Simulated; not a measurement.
# Calculations on WH$_{2}$Cl$_{5}$F

## 1. Relaxation

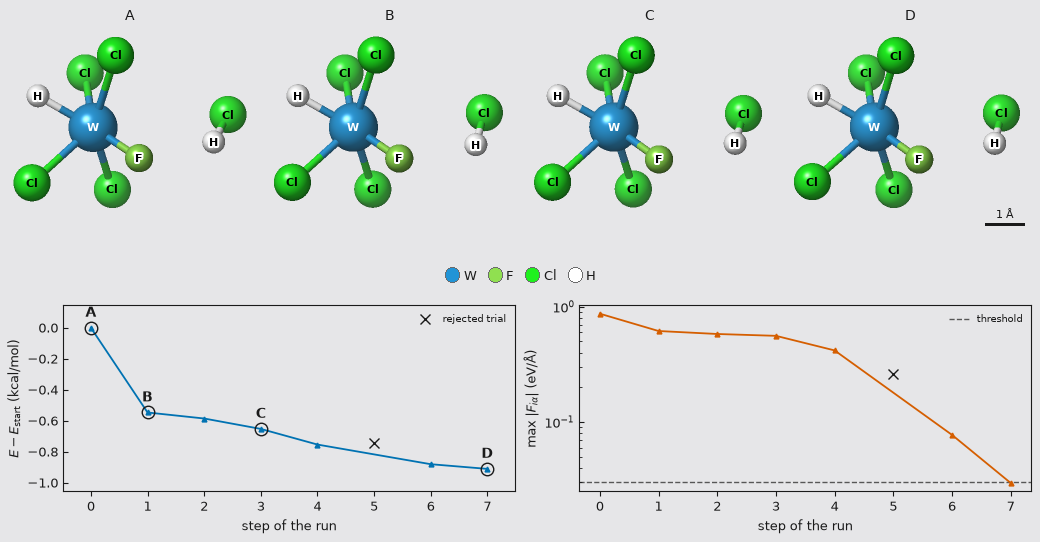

Frames of a relaxation of WH₂Cl₅F, marked on the history of the run. The picture is a ball-and-stick view, seen at a tilt.

The run was meant to prepare an end point of a later path (reaction) calculation, from a guessed geometry; whether the relaxed structure still is that end point isn't judged here.

The calculation used RKS PBE/def2-SVP.

The input:
```yaml
crystal:
  periodic: [false, false, false]
  atoms:
    - { symbol: W, position_ang: [-0.136685, -0.026988, -0.011731] }
    - { symbol: F, position_ang: [0.045286, -0.26449, 1.841767] }
    - { symbol: Cl, position_ang: [1.698605, 1.353215, 0.352654] }
    - { symbol: H, position_ang: [-0.427648, 1.335482, -0.939489] }
    - { symbol: Cl, position_ang: [-2.254696, 0.770224, 0.426634] }
    - { symbol: Cl, position_ang: [-1.074864, -2.153304, -0.195711] }
    - { symbol: Cl, position_ang: [0.790459, -0.485841, -2.082935] }
    - { symbol: Cl, position_ang: [2.381533, -2.283387, 1.197376] }
    - { symbol: H, position_ang: [1.61121, -1.67561, 2.109237] }
basis:
  gaussian: { orbitals: def2-SVP }
hamiltonian:
  xc: pbe
relax:
  f_tol: 0.03
  max_steps: 50
```

Launched with:
```bash
dft run input.yaml --threads 4 --pin off --max-ram 5120MiB --backend cpu --events-out ev --progress --plain --runs-dir out
```

**Describe the path.**

After 6 accepted moves (7 points after the start) the energy has fallen by 0.91 kcal/mol. The largest force component goes from 0.87 to 0.03 eV/Å. The line search rejected the trial step at point 5 of the run, counted from 0. Cl8 moves most after the best rigid fit: 0.18 Å. By element the largest moves are Cl 0.18 Å, F 0.07 Å, H 0.07 Å, W 0.04 Å. Near-neighbour distances that change, for instance: W1–Cl8 3.591 → 3.393 Å, Cl8–H9 1.340 → 1.303 Å, W1–F2 1.877 → 1.913 Å, W1–Cl3 2.325 → 2.318 Å. Among the angles between lasting bonds that change: F2–W1–Cl7 145.0° → 147.2°. From step 0 to 1: Cl8 moves most (0.11 Å), energy −0.55 kcal/mol. From step 1 to 3: Cl8 moves most (0.05 Å), energy −0.11 kcal/mol. From step 3 to 7: Cl8 moves most (0.06 Å), energy −0.26 kcal/mol.

## 2. Relaxation

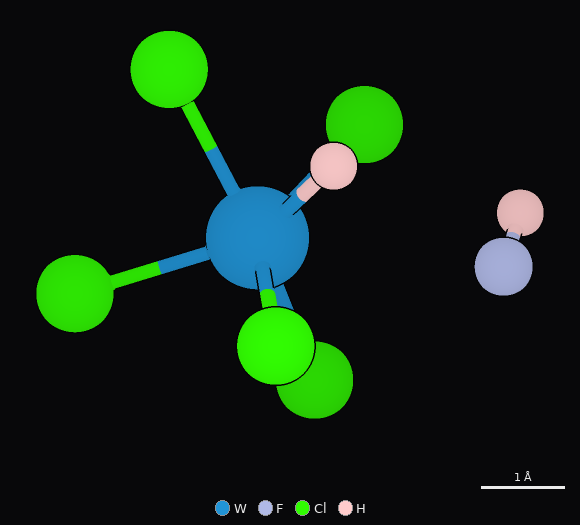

Starting structure of WH$_{2}$Cl$_{5}$F. Style: ball-and-stick. Shown face on.

The run was meant to prepare an end point of a later path (reaction) calculation, from a guessed geometry; whether the relaxed structure still is that end point isn't judged here.

Level of theory: RKS PBE/def2-SVP.

Input file:
```yaml
crystal:
  periodic: [false, false, false]
  atoms:
    - { symbol: W, position_ang: [0.332123, -0.374812, -0.375777] }
    - { symbol: F, position_ang: [-0.442437, -0.537419, 2.568746] }
    - { symbol: Cl, position_ang: [2.037679, 1.102123, -1.066651] }
    - { symbol: H, position_ang: [0.587015, 0.801221, 0.794658] }
    - { symbol: Cl, position_ang: [-1.644125, 0.735751, -0.10236] }
    - { symbol: Cl, position_ang: [-0.702714, -2.429597, -0.122819] }
    - { symbol: Cl, position_ang: [-0.010891, -0.474861, -2.670986] }
    - { symbol: Cl, position_ang: [2.079508, -1.365531, 0.897335] }
    - { symbol: H, position_ang: [0.397041, -0.887575, 2.775655] }
basis:
  gaussian: { orbitals: def2-SVP }
hamiltonian:
  xc: pbe
relax:
  f_tol: 0.03
  max_steps: 50
```

Run as
```bash
dft run input.yaml --threads 4 --pin off --max-ram 5120MiB --backend cpu --events-out ev --progress --plain --runs-dir out
```

Q: Where does the relaxation end?

A: After 7 accepted moves (8 points after the start) the energy has fallen by 0.98 kcal/mol. The largest force component goes from 0.41 to 0.02 eV/Å. The line search rejected the trial step at point 7 of the run, counted from 0. H9 moves most after the best rigid fit: 0.33 Å. Largest moves by element: H 0.33 Å, F 0.25 Å, Cl 0.14 Å, W 0.12 Å. Among the contacts that change: W1–H9 3.194 → 2.817 Å, W1–F2 3.049 → 2.684 Å, F2–H9 0.933 → 0.953 Å, W1–Cl6 2.315 → 2.326 Å. Among the angles between lasting bonds that change: H4–W1–Cl6 127.9° → 132.3°, Cl7–W1–Cl8 128.3° → 126.1°, Cl5–W1–Cl8 140.8° → 142.9°. The run took 22 s on 4 threads of Arm Neoverse V2, with other jobs on the host, peak memory 0.25 GiB.

The structure at the end:

```xyz
9

W     0.2983   -0.3530   -0.2641
F    -0.3796   -0.5570    2.3250
Cl    2.0269    1.0801   -1.0106
H     0.5813    0.9056    0.8128
Cl   -1.6716    0.7882   -0.0806
Cl   -0.7313   -2.4243   -0.0180
Cl    0.0038   -0.5516   -2.5525
Cl    2.0533   -1.3212    1.0119
H     0.4520   -0.9974    2.4740
```

The end point in the same view:

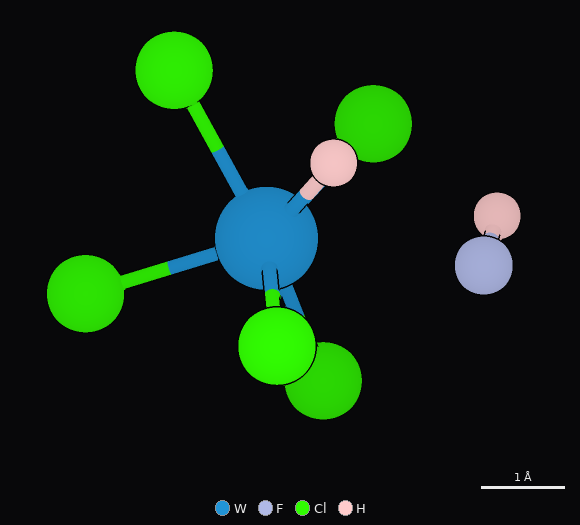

Limits of the set-up: the start holds two separate molecules, 2.4 Å apart at their closest, whose relative position is a soft coordinate and is computed without a dispersion correction.

## 3. Path

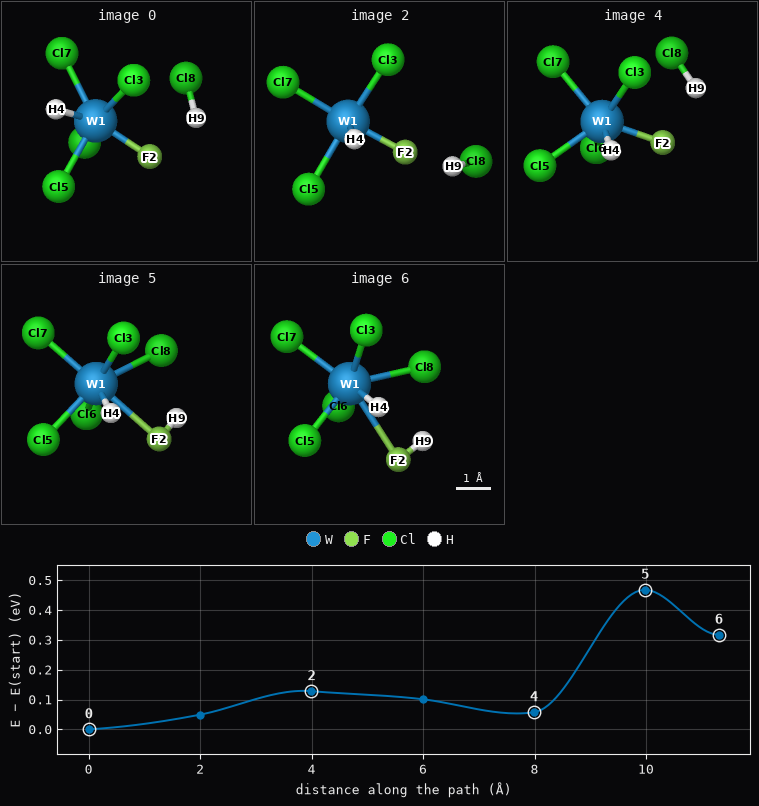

A search for the minimum-energy path of WH2Cl5F by the nudged elastic band. Images are numbered from 0 (start) to 6 (end). A ball-and-stick model, seen at a tilt.

Theory: RKS PBE/def2-SVP. Run with 5 movable images; climbing image; force threshold 0.03 eV/Å; iteration limit 60; starting path through a guess of the saddle point.

**What happens along the path, and what is the barrier?**

The path has more than one stage, and so few images may leave a stage unresolved. Breaking: Cl8–H9 (1.30 → 2.09 at the top → 2.19 Å). Forming: F2–H9 (2.18 → 0.97 at the top → 0.95 Å), W1–Cl8 (3.39 → 2.43 at the top → 2.38 Å). The highest point, image 5, lies 0.47 eV above the start and 0.15 eV above the end; the end is at +0.32 eV relative to the start. The profile has 2 maxima (images 2, 5) with a dip at image 4 (+0.06 eV), so the process runs in steps. The band converged in 42 iterations. The largest component of the band force went from 7.7 to 0.026 eV/Å. The climbing image converged on the top of the path. Its vibrational analysis gives one imaginary mode (58i cm⁻¹), as a transition state must have.
